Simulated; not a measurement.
# 96SiO₂–4B₂O₃ (mol %) glass: how the network is joined

A 96SiO₂–4B₂O₃ (mol %) glass at 2.18 g/cm³. 86 atoms were melted at 4000 K with Guillot and Sator's pair potential (2007) with the boron terms of Wang and co-workers (2018) and cooled to 300 K at 100 K/ps, and the energy was minimised.

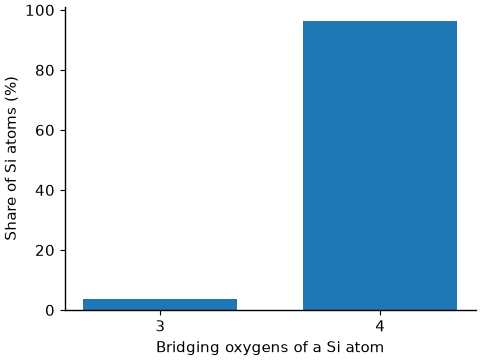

All 27 Si atoms have four oxygen neighbours. An oxygen bridges where it is bound to two or more Si or B atoms: 56 of the 57 oxygens do, 1 hangs on one such atom. On average a Si atom has 3.96 bridging oxygens. Neighbouring units (each a Si or B atom with its oxygens) share one corner each, never an edge.

Unless a measurement is named, the values are calculated.

The run (SCF, PBE, Si27B2O57, 86 atoms, k-mesh 1×1×1, cutoff 420 eV) took 12 s on 4 threads of Arm Neoverse V1, shared host.
